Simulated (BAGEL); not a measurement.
**PBE0/cc-pVDZ (density fitting with cc-pvqz-jkfit) run of SiCNCl2F (SMILES N#C[Si](F)(Cl)Cl)**

What is the energy change on altering one bond length of SiCNCl2F at PBE0/cc-pVDZ (density fitting with cc-pvqz-jkfit)? 

The calculation is run with BAGEL 1.2.2.

5 further runs of the same task are left out: 5 that didn't finish.

## Step 1: The structure to begin with

SiCNCl2F: 6 atoms, total charge 0, spin state singlet. As SMILES, `N#C[Si](F)(Cl)Cl`. The coordinates come from a PBE0-D4/def2-TZVP relaxation.

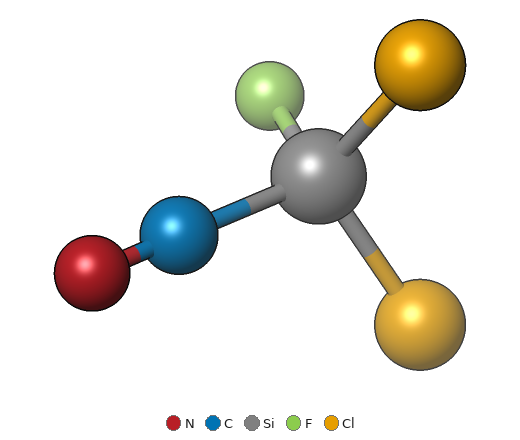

The structure, seen from a chosen angle (nitrogen red, carbon blue, silicon grey, fluorine green, chlorine amber).

## Step 2: The energy at PBE0/cc-pVDZ (density fitting with cc-pvqz-jkfit)

calc.json reads:

```json
{ "bagel": [

{
  "title": "molecule",
  "basis": "cc-pvdz.json",
  "df_basis": "cc-pvqz-jkfit",
  "angstrom": "true",
  "geometry": [
    { "atom": "N", "xyz": [    1.752600,   -1.361000,    1.114200 ] },
    { "atom": "C", "xyz": [    0.923100,   -0.763300,    0.585900 ] },
    { "atom": "Si", "xyz": [   -0.381900,    0.210300,   -0.249400 ] },
    { "atom": "F", "xyz": [   -1.471500,   -0.801900,   -0.758800 ] },
    { "atom": "Cl", "xyz": [    0.422900,    1.177100,   -1.812500 ] },
    { "atom": "Cl", "xyz": [   -1.203100,    1.474700,    1.074300 ] }
  ]
},
{
  "title": "ks",
  "xc_func": "pbe0"
},
{
  "title": "print",
  "file": "orbitals.molden",
  "orbitals": "true"
}

]}
```

The basis set cc-pVDZ is read from a file made from the Basis Set Exchange's data (not shown).

Launch:

```bash
$ BAGEL_NUM_THREADS=1 BAGEL calc.json > calc.out
```

The log of the run:

```text
* using 1 threads per process

  ===============================================================
  ===============================================================

  *** Geometry ***

  { "atom" : "N", "xyz" : [      3.311934,     -2.571917,      2.105533 ] },
  { "atom" : "C", "xyz" : [      1.744406,     -1.442428,      1.107191 ] },
  { "atom" : "Si", "xyz" : [     -0.721686,      0.397409,     -0.471298 ] },
  { "atom" : "F", "xyz" : [     -2.780732,     -1.515371,     -1.433924 ] },
  { "atom" : "Cl", "xyz" : [      0.799165,      2.224397,     -3.425129 ] },
  { "atom" : "Cl", "xyz" : [     -2.273530,      2.786779,      2.030133 ] },

  Number of auxiliary basis functions:      762

  Since a DF basis is specified, we compute 2- and 3-index integrals:
    o Being stored without compression. Storage requirement is 0.056 GB

  Number of basis functions:       96
  Number of electrons      :       70

    * METHOD: MOLECULE                             0.86

  *** Kohn-Sham DFT ***

    * Removing 11394 points whose weight is below 1.00e-10
    * Grid points: 78042

  === Nuclear Repulsion ===
   414.6372201205

       - DIIS with orbital gradients will be used.

  === KS iteration (pbe0 / cc-pvdz.json) ===
      0      -1358.34802477          0.10244213           0.63
      1      -1153.86807705          0.16300001           0.57
      2      -1261.65205889          0.12964495           0.61
      3      -1392.49518029          0.08510111           0.63
      4      -1392.17069653          0.07466805           0.60
      5      -1400.76076118          0.03914012           0.60
      6      -1401.32314120          0.02757358           0.56
      7      -1401.68761269          0.02036615           0.56
      8      -1402.07722856          0.00851153           0.58
      9      -1402.05335216          0.00926058           0.58
     10      -1402.12377154          0.00163001           0.71
     11      -1402.12591762          0.00031594           0.64
     12      -1402.12599892          0.00009549           0.75
     13      -1402.12600515          0.00004341           0.75
     14      -1402.12600677          0.00001093           0.74
     15      -1402.12600686          0.00000437           0.66
     16      -1402.12600686          0.00000333           0.64
     17      -1402.12600687          0.00000064           0.55
     18      -1402.12600687          0.00000017           0.68
     19      -1402.12600687          0.00000011           0.59
     20      -1402.12600687          0.00000002           0.56
     21      -1402.12600687          0.00000000           0.61
    * SCF iteration converged.

    * Permanent dipole moment:
           (    0.437618,    -0.595323,     0.307330) a.u.

    * METHOD: KS                                  14.40

    * METHOD: PRINT                                0.03

  ===============================================================
```

It took 16 s on 1 thread of Intel Xeon Platinum 8488C (Sapphire Rapids), shared host; peak memory 0.43 GiB.

## Step 3: The distorted shape, same level

calc.json reads:

```json
{ "bagel" : [

{
  "title" : "molecule",
  "basis" : "cc-pvdz.json",
  "df_basis" : "cc-pvqz-jkfit",
  "angstrom" : true,
  "geometry" : [
    { "atom" : "N", "xyz" : [       1.108776,      -2.134420,       2.364648 ] },
    { "atom" : "C", "xyz" : [       0.279276,      -1.536720,       1.836348 ] },
    { "atom" : "Si", "xyz" : [      -1.025724,      -0.563120,       1.001048 ] },
    { "atom" : "F", "xyz" : [      -2.115324,      -1.575320,       0.491648 ] },
    { "atom" : "Cl", "xyz" : [       0.422900,       1.177100,      -1.812500 ] },
    { "atom" : "Cl", "xyz" : [      -1.846924,       0.701280,       2.324748 ] }
  ]
},

{ "title" : "ks", "xc_func" : "pbe0" },

{ "title" : "print", "file" : "orbitals.molden", "orbitals" : true }

]}
```

The basis set cc-pVDZ is read from a file made from the Basis Set Exchange's data (not shown).

Launch:

```bash
$ BAGEL_NUM_THREADS=1 BAGEL calc.json > calc.out
```

The log of the run:

```text
* using 1 threads per process

  ===============================================================
  ===============================================================

  *** Geometry ***

  { "atom" : "N", "xyz" : [      2.095283,     -4.033469,      4.468537 ] },
  { "atom" : "C", "xyz" : [      0.527755,     -2.903980,      3.470195 ] },
  { "atom" : "Si", "xyz" : [     -1.938337,     -1.064143,      1.891707 ] },
  { "atom" : "F", "xyz" : [     -3.997383,     -2.976923,      0.929080 ] },
  { "atom" : "Cl", "xyz" : [      0.799165,      2.224397,     -3.425129 ] },
  { "atom" : "Cl", "xyz" : [     -3.490181,      1.325227,      4.393137 ] },

  Number of auxiliary basis functions:      762

  Since a DF basis is specified, we compute 2- and 3-index integrals:
    o Being stored without compression. Storage requirement is 0.056 GB

  Number of basis functions:       96
  Number of electrons      :       70

    * METHOD: MOLECULE                             1.16

  *** Kohn-Sham DFT ***

    * Removing 10011 points whose weight is below 1.00e-10
    * Grid points: 79425

  === Nuclear Repulsion ===
   354.7787169820

       - DIIS with orbital gradients will be used.

  === KS iteration (pbe0 / cc-pvdz.json) ===
      0      -1363.08136355          0.08348929           0.79
      1      -1210.75262830          0.13125226           0.83
      2      -1261.35557062          0.10864888           0.82
      3      -1383.51990491          0.10211962           0.77
      4      -1399.07516563          0.05496405           0.78
      5      -1401.05409668          0.02559854           0.80
      6      -1401.27581320          0.01932776           0.56
      7      -1401.91703529          0.00597948           0.59
      8      -1401.75837805          0.01086983           0.62
      9      -1401.95516438          0.00274565           0.62
     10      -1401.95684449          0.00200928           0.58
     11      -1401.96322139          0.00058020           0.57
     12      -1401.96373449          0.00014799           0.59
     13      -1401.96372601          0.00015036           0.65
     14      -1401.96374595          0.00012656           0.58
     15      -1401.96375687          0.00000998           0.68
     16      -1401.96375696          0.00000562           0.73
     17      -1401.96375700          0.00000208           0.69
     18      -1401.96375700          0.00000163           0.78
     19      -1401.96375701          0.00000043           0.71
     20      -1401.96375701          0.00000053           0.70
     21      -1401.96375701          0.00000029           0.74
     22      -1401.96375701          0.00000008           0.71
     23      -1401.96375701          0.00000008           0.83
     24      -1401.96375701          0.00000004           0.75
     25      -1401.96375701          0.00000003           0.71
     26      -1401.96375701          0.00000002           0.64
     27      -1401.96375701          0.00000001           0.75
    * SCF iteration converged.

    * Permanent dipole moment:
           (    1.157295,     0.346647,    -1.420972) a.u.

    * METHOD: KS                                  20.20

    * METHOD: PRINT                                0.03

  ===============================================================
```

Run time: 22 s. Hardware: 1 thread of Intel Xeon Platinum 8488C (Sapphire Rapids), shared host; peak memory 0.44 GiB.

## Step 4: What came out

At PBE0/cc-pVDZ (density fitting with cc-pvqz-jkfit):

```
                                                           quantity           value
                                          first shape: total energy  -1402.12601 Eh
                                         first shape: dipole moment          2.03 D
                                           first shape: HOMO energy       -10.10 eV
                                           first shape: LUMO energy        -1.25 eV
                                         first shape: HOMO–LUMO gap         8.84 eV
                                      distorted shape: total energy  -1401.96376 Eh
                                     distorted shape: dipole moment          4.74 D
                                       distorted shape: HOMO energy        -7.94 eV
                                       distorted shape: LUMO energy        -5.80 eV
                                     distorted shape: HOMO–LUMO gap         2.14 eV
energy change with the Si3–Cl5 bond stretched from 2.006 to 3.611 Å        4.415 eV
```

What this shows: One bond (distorted shape) is far stretched, which a spin-restricted single reference describes badly; a broken-symmetry solution may lie lower. With the Si3–Cl5 bond stretched from 2.006 to 3.611 Å the energy rises by 4.42 eV (426 kJ/mol). The first shape isn't relaxed at this level, so the change isn't measured from a minimum. A restricted reference can't describe the breaking bond well at this length.
